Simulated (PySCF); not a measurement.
# Run report: CuOF2, frequency calculation

CuOF2, multiplicity 2, computed with UKS-based PBE0, Cu def2-TZVP, O def2-TZVP, F def2-TZVP; non-relativistic Hamiltonian; density fitting (PySCF 2.14.0).

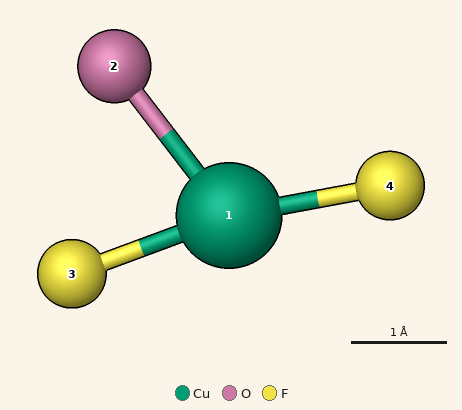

*The structure (ball-and-stick view, seen on its broad side; atoms are numbered from 1 in the order of the input). Sticks mark near contacts.*

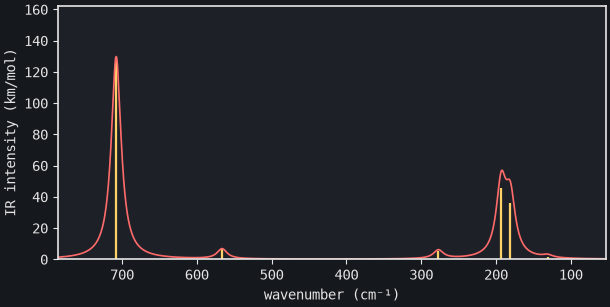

*Harmonic infrared spectrum, unscaled: sticks (degenerate modes added up, dark ones marked on the axis) with a Lorentzian envelope of 16 cm⁻¹ full width, scaled to the tallest stick.*

6 modes from 131 to 708 cm⁻¹, none imaginary. The strongest line is at 708 cm⁻¹ (130 km/mol). All modes, in cm⁻¹ (km/mol): 131 (1.7), 181 (36), 193 (46), 277 (5.5), 566 (6.4), 708 (130).

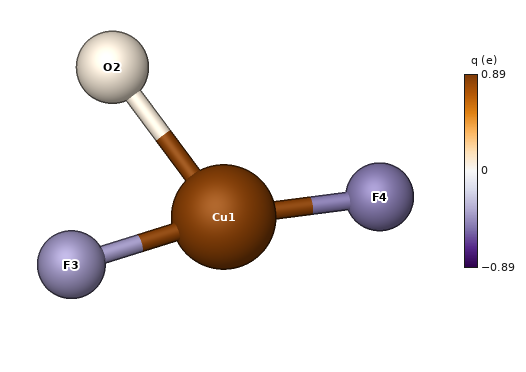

*Mulliken charges, as the colour of each atom (ball-and-stick view, seen at a tilt; atoms are numbered from 1 in the order of the input; Mulliken charges depend strongly on the basis).*

By element: Cu +0.84, O +0.07 and F −0.50 to −0.42 e.

The input that produced these results follows, with the program's output.

**Input**
```python
from pyscf import gto, scf, dft
mol = gto.M(atom='''
Cu     0.223906     0.000000     0.047968
O     -1.661565     0.000000    -0.586995
F     -0.821979     0.000000     1.478266
F      1.468782     0.000000    -1.155469''',
    basis={'Cu': 'def2-TZVP', 'O': 'def2-TZVP', 'F': 'def2-TZVP'},
    charge=0, spin=1)
mf = dft.UKS(mol, xc='PBE0')
mf.grids.atom_grid = (75, 302)
aux = {'Cu': 'def2-universal-JKFIT', 'O': 'def2-universal-JKFIT', 'F': 'def2-universal-JKFIT'}
mf = mf.density_fit(auxbasis=aux)
mf.conv_tol = 1e-09
mf.diis_space = 10
mf.max_cycle = 60
mf.verbose = 4
mf.kernel()
```

The script is an equivalent of the set-up of the self-consistent field. The run itself was carried out by a driver, which started from the orbitals of the step before it where there was one and computed the further properties.

Command:
```bash
OMP_NUM_THREADS=4 python axn.py task.json out
```

**The program's output**
```
init E= -1914.90473561571
  alpha nocc = 28  HOMO = -0.368358450570088  LUMO = -0.210628135224641
  beta  nocc = 27  HOMO = -0.369454508986978  LUMO = -0.219093946152035
  HOMO = -0.36835845057  LUMO = -0.219093946152  gap/eV = 4.06169
cycle= 1 E= -1914.90473561572  delta_E= -1.27e-11  |g|= 6e-06  |ddm|= 7.07e-06
  alpha nocc = 28  HOMO = -0.368360245958383  LUMO = -0.210626685687385
  beta  nocc = 27  HOMO = -0.36945529675866  LUMO = -0.219092264072539
  HOMO = -0.368360245958  LUMO = -0.219092264073  gap/eV = 4.06179
Extra cycle  E= -1914.90473561571  delta_E= 1.46e-11  |g|= 1.34e-05  |ddm|= 8.52e-06
converged SCF energy = -1914.90473561571  <S^2> = 1.7066365  2S+1 = 2.7975965
```

**Summary**

```tsv
quantity	value
outcome	converged
total energy	−1914.904736 hartree
⟨S²⟩	1.707
zero-point energy	0.004684 hartree
dipole moment	0.84 D
wavenumbers, lowest and highest	131 and 708 cm⁻¹
hardware	4 threads of Intel Xeon (Granite Rapids), 32 GiB of memory available, shared host
wall time	2.3 min (CPU time 8 min)
peak memory	1.5 GiB
```

**Remarks**

Checks after the run noted: spin contamination. ⟨S²⟩ is 1.71 against 0.75 for a pure state: the solution is spin-contaminated.
